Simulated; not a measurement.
## Run report: ScGa₂AsP₂, single-point calculation

The run: single-point calculation of ScGa₂AsP₂ (6 atoms in the cell). Method and program: DFT, LDA, paw_fr, spin-orbit coupling.

The structure was made by a generator, so it may or may not be a known phase. The run did not end well. Figures and captions count atoms from 1; the log counts them from 0 in places.

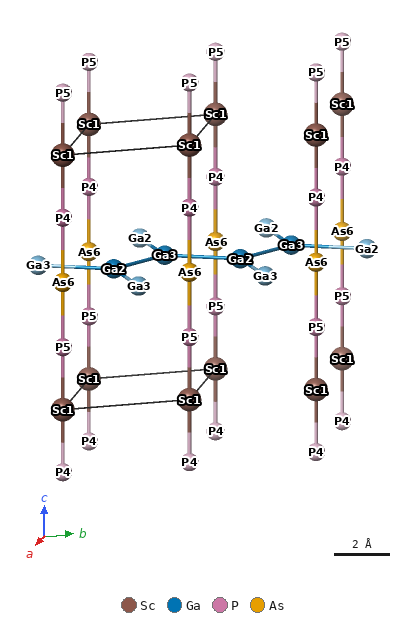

**Figure 1.** The input geometry (ball-and-stick view of the cell of the calculation, repeated 1 × 2 × 1, seen slightly off an axis; neighbours outside the cell are drawn fainter; atoms are numbered from 1 in the order of the input). An atom can appear more than once, as a periodic image.

### The input
```yaml
crystal:
  lattice:
    - [4.8833605567, 0.0, 0.0]
    - [-2.4416802784, 4.2291142979, 0.0]
    - [0.0, 0.0, 9.5660588806]
  atoms:
    - { symbol: Sc, position: [0.0, 0.0, 0.0] }
    - { symbol: Ga, position: [0.6666666667, 0.3333333333, 0.5] }
    - { symbol: Ga, position: [0.3333333333, 0.6666666667, 0.5] }
    - { symbol: P, position: [0.0, 0.0, 0.7544268021] }
    - { symbol: P, position: [0.0, 0.0, 0.2455731979] }
    - { symbol: As, position: [0.0, 0.0, 0.5] }
kpoints:
  mp_grid: { grid: [12, 12, 4] }
hamiltonian:
  xc: lda
  pseudopotentials: { kind: paw_fr }
scf:
  occupations: { method: gaussian, width: 0.1 }
output:
  forces: true
  eigenvalues: true
  stress: true
magnetization:
  noncollinear: true
  spin_orbit: true
```

Machine: 1 thread of Intel Xeon @ 2.50GHz (Skylake/Cascade Lake), 189 GiB of memory available, shared host.

Command:
```bash
dft run input.yaml --threads 1 --pin off --max-ram 2560MiB --backend cpu --events-out ev --progress --plain --runs-dir out
```

### Output
```
Engine: dft, x86_64-unknown-linux-gnu
Pseudopotentials: kind: paw_fr
Pseudopotential: Sc, paw_fr, valence charge 11, recommended cutoff 420 eV (normal), Sc.paw#standard-fr
Pseudopotential: Ga, paw_fr, valence charge 13, recommended cutoff 420 eV (normal), Ga.paw#standard-fr
Pseudopotential: P, paw_fr, valence charge 5, recommended cutoff 420 eV (normal), P.paw#standard-fr
Pseudopotential: As, paw_fr, valence charge 15, recommended cutoff 420 eV (normal), As.paw#standard-fr
Functional definition: SPW92
  exchange = slater_x
  correlation = pw_c
non-collinear run that drives no moment, with spin-orbit: no starting moment large enough to seed its density (crystal.atoms[].spin), no starting occupations that ask for one, no magnetisation constraint and no magnetic field, so the semilocal B_xc is pinned to zero
Crystal: 6 atoms, lattice volume = 197.561 Å³
Basis set: ecut = 420 eV, 3853 PW (Γ)
Bands: 76, of which v1, the nominal top of the filled ones, is band 62 counted from 1 (61 counted from 0)
Symmetry: 24 space group operations + 24 with time reversal
Magnetic group: BNS 191.234 (UNI 1464), of the structure as read, at distance tolerance 5.8e-5 Å
k-points: 57 of 576
Projection manifold: j_resolved (fully-relativistic pseudo-atomic orbitals)
Non-local potential: Sc, projectors of the file, l = 0: 3, l = 1: 4, l = 2: 6, l = 3: 2
Non-local potential: Ga, projectors of the file, l = 0: 2, l = 1: 4, l = 2: 6, l = 3: 2
Non-local potential: P, projectors of the file, l = 0: 2, l = 1: 4, l = 2: 4
Non-local potential: As, projectors of the file, l = 0: 2, l = 1: 4, l = 2: 6, l = 3: 2
PAW form: soft (Blöchl's): semilocal exchange-correlation on the pseudo side does not see the compensation charge
PAW frozen core: Sc, regenerated for the run's functional, and the local potential with it (the file was generated under x = pbe(κ = 0.804, μ = 0.2195149727645171), c = pbe(β = 0.06672455060314922))
PAW frozen core: Ga, regenerated for the run's functional, and the local potential with it (the file was generated under x = pbe(κ = 0.804, μ = 0.2195149727645171), c = pbe(β = 0.06672455060314922))
PAW frozen core: P, regenerated for the run's functional, and the local potential with it (the file was generated under x = pbe(κ = 0.804, μ = 0.2195149727645171), c = pbe(β = 0.06672455060314922))
PAW frozen core: As, regenerated for the run's functional, and the local potential with it (the file was generated under x = pbe(κ = 0.804, μ = 0.2195149727645171), c = pbe(β = 0.06672455060314922))
PAW one-centre angular grid: Sc, 590 points (default); XC on 64 Gauss nodes
PAW one-centre angular grid: Ga, 590 points (default); XC on 64 Gauss nodes
PAW one-centre angular grid: P, 110 points (default); XC on 64 Gauss nodes
PAW one-centre angular grid: As, 590 points (default); XC on 64 Gauss nodes
Initial density: superposition of atomic densities (chi_scale 0.1, normalization cell, long waves kept (reshape's long-wave potential 0.39 eV rms))
Initial wavefunctions: pseudopotential atomic-orbital guess
Functional: x = slater, c = lda
SCF iter   1: F=—  HF=-15729.055081 eV  |F-HF|=—  |Δ(HF+E_count)|=         —  Δρ=8.54e-2  dr2=6.68e1  dr2_m=0.00e0 (ungated)  ethr=3.10e-3  |M|=0.00e0 ∫|m|=0.00e0 μB  |m|>n=0.0e0 m-floor=0.0e0 τ_xc=0.0e0  β_m=0.30  ⟨swp⟩=7.8  Hψ=11302  notcnv=0
preconditioner: auto → Kerker (q_TF=auto, 2.249 Å⁻¹)  [metal: Δε(μ)=0.008 eV  Ē_g=9.557 eV  σ=0.100 eV  W_gap=0.04  n_scr=36 (ndim 8)  ℏωp=17.5 eV  f_vac=0.097  D(μ)=4.90/eV (n_scr^D=36)]
spin=Noncollinear: Kerker preconditioning applied to the charge; magnetization (m_x, m_y, m_z) channels mix plain (no charge-response kernel on spin).
SCF iter   2: F=—  HF=-15725.458463 eV  |F-HF|=—  |Δ(HF+E_count)|=    3.60e0  Δρ=3.44e-2  dr2=7.99e0  dr2_m=0.00e0 (ungated)  ethr=3.10e-3  |M|=0.00e0 ∫|m|=0.00e0 μB  |m|>n=0.0e0 m-floor=0.0e0 τ_xc=0.0e0  β_m=0.31  ⟨swp⟩=4.0  Hψ=4965  notcnv=0  defer=176
SCF iter   3: F=—  HF=-15724.531221 eV  |F-HF|=—  |Δ(HF+E_count)|=   9.27e-1  Δρ=1.99e-2  dr2=3.02e0  dr2_m=0.00e0 (ungated)  ethr=3.10e-3  |M|=0.00e0 ∫|m|=0.00e0 μB  |m|>n=0.0e0 m-floor=0.0e0 τ_xc=0.0e0  β_m=0.46  ⟨swp⟩=2.4  Hψ=3131  notcnv=0  defer=360
SCF iter   4: F=—  HF=-15724.000164 eV  |F-HF|=—  |Δ(HF+E_count)|=   5.31e-1  Δρ=6.60e-3  dr2=2.26e-1  dr2_m=0.00e0 (ungated)  ethr=3.10e-3  |M|=0.00e0 ∫|m|=0.00e0 μB  |m|>n=0.0e0 m-floor=0.0e0 τ_xc=0.0e0  β_m=0.59  ⟨swp⟩=2.8  Hψ=2840  notcnv=0  defer=360
SCF iter   5: F=—  HF=-15723.974203 eV  |F-HF|=—  |Δ(HF+E_count)|=   2.60e-2  Δρ=2.63e-3  dr2=3.51e-2  dr2_m=0.00e0 (ungated)  ethr=3.64e-4  |M|=0.00e0 ∫|m|=0.00e0 μB  |m|>n=0.0e0 m-floor=0.0e0 τ_xc=0.0e0  β_m=0.68  ⟨swp⟩=2.5  Hψ=2978  notcnv=0  defer=314
SCF iter   6: F=—  HF=-15723.975269 eV  |F-HF|=—  |Δ(HF+E_count)|=   1.07e-3  Δρ=1.64e-3  dr2=1.71e-2  dr2_m=0.00e0 (ungated)  ethr=5.65e-5  |M|=0.00e0 ∫|m|=0.00e0 μB  |m|>n=0.0e0 m-floor=0.0e0 τ_xc=0.0e0  β_m=0.66  ⟨swp⟩=2.0  Hψ=3167  notcnv=0  defer=314
SCF iter   7: F=—  HF=-15723.975250 eV  |F-HF|=—  |Δ(HF+E_count)|=   1.82e-5  Δρ=8.54e-4  dr2=5.24e-3  dr2_m=0.00e0 (ungated)  ethr=2.76e-5  |M|=0.00e0 ∫|m|=0.00e0 μB  |m|>n=0.0e0 m-floor=0.0e0 τ_xc=0.0e0  β_m=0.67  ⟨swp⟩=2.0  Hψ=3153  notcnv=0  defer=314
SCF iter   8: F=—  HF=-15723.975184 eV  |F-HF|=—  |Δ(HF+E_count)|=   6.68e-5  Δρ=3.35e-4  dr2=1.27e-3  dr2_m=0.00e0 (ungated)  ethr=8.45e-6  |M|=0.00e0 ∫|m|=0.00e0 μB  |m|>n=0.0e0 m-floor=0.0e0 τ_xc=0.0e0  β_m=0.70  ⟨swp⟩=3.0  Hψ=3348  notcnv=0  defer=314
SCF iter   9: F=—  HF=-15723.975197 eV  |F-HF|=—  |Δ(HF+E_count)|=   1.36e-5  Δρ=1.51e-4  dr2=4.25e-4  dr2_m=0.00e0 (ungated)  ethr=2.05e-6  |M|=0.00e0 ∫|m|=0.00e0 μB  |m|>n=0.0e0 m-floor=0.0e0 τ_xc=0.0e0  β_m=0.78  ⟨swp⟩=2.0  Hψ=2178  notcnv=0  defer=314
SCF iter  10: F=—  HF=-15723.975165 eV  |F-HF|=—  |Δ(HF+E_count)|=   3.25e-5  Δρ=7.74e-5  dr2=4.14e-5  dr2_m=0.00e0 (ungated)  ethr=6.86e-7  |M|=0.00e0 ∫|m|=0.00e0 μB  |m|>n=0.0e0 m-floor=0.0e0 τ_xc=0.0e0  β_m=0.89  ⟨swp⟩=1.9  Hψ=2253  notcnv=0  defer=314
SCF iter  11: F=—  HF=-15723.975165 eV  |F-HF|=—  |Δ(HF+E_count)|=   7.23e-7  Δρ=2.43e-5  dr2=5.36e-6  dr2_m=0.00e0 (ungated)  ethr=6.68e-8  |M|=0.00e0 ∫|m|=0.00e0 μB  |m|>n=0.0e0 m-floor=0.0e0 τ_xc=0.0e0  β_m=0.94  ⟨swp⟩=2.0  Hψ=2348  notcnv=0  defer=328
SCF iter  12: F=—  HF=-15723.975166 eV  |F-HF|=—  |Δ(HF+E_count)|=   3.15e-7  Δρ=8.09e-6  dr2=2.90e-7  dr2_m=0.00e0 (ungated)  ethr=8.64e-9  |M|=0.00e0 ∫|m|=0.00e0 μB  |m|>n=0.0e0 m-floor=0.0e0 τ_xc=0.0e0  β_m=0.97  ⟨swp⟩=2.1  Hψ=2415  notcnv=0  defer=328
SCF iter  13: F=—  HF=-15723.975166 eV  |F-HF|=—  |Δ(HF+E_count)|=   1.21e-7  Δρ=6.18e-6  dr2=3.02e-7  dr2_m=0.00e0 (ungated)  ethr=1.61e-10  |M|=0.00e0 ∫|m|=0.00e0 μB  |m|>n=0.0e0 m-floor=0.0e0 τ_xc=0.0e0  β_m=0.97  ⟨swp⟩=13.5  Hψ=10202  notcnv=0
```

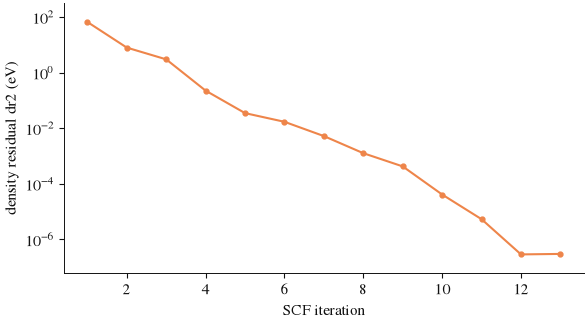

**Figure 2.** Convergence of the self-consistent field: density residual dr2 against the SCF iteration. The run ended after 13 iterations.

### Outcome

- outcome: stopped at the time limit
- space group (tolerance 0.01 Å): P6/mmm (191)
- wall time: 4.9 min
- peak memory: 1.5 GiB

### What went wrong

The run was cut off by its time limit, so the output is incomplete.
